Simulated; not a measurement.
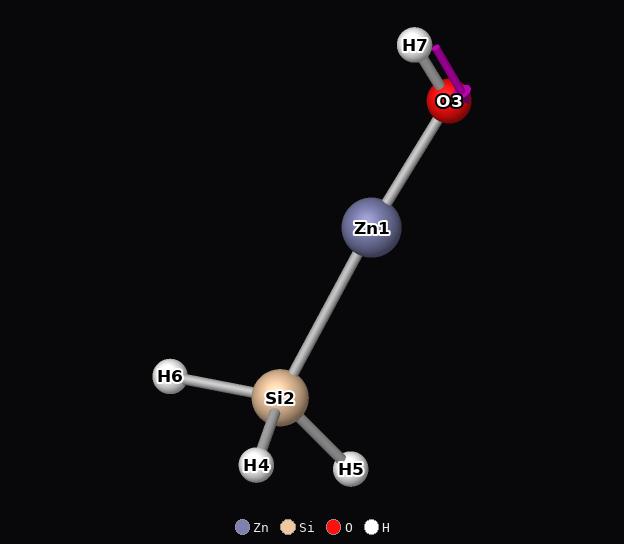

The arrows show one normal mode. Harmonic vibrations computed with RKS PBE0-D4/def2-TZVP at a stationary point of the same level.

Describe the motion.

Mostly O–H stretching.

At what wavenumber does it lie?

3919 cm⁻¹; it is mode 15 of 15 counted from the lowest.

A run of the PBE0-D4/def2-TZVP vibrational analysis behind this (7 atoms in its input) took 39 s (wall time) on 4 threads of Arm Neoverse V2. The host was shared, so the time is rough. The program was a development build.
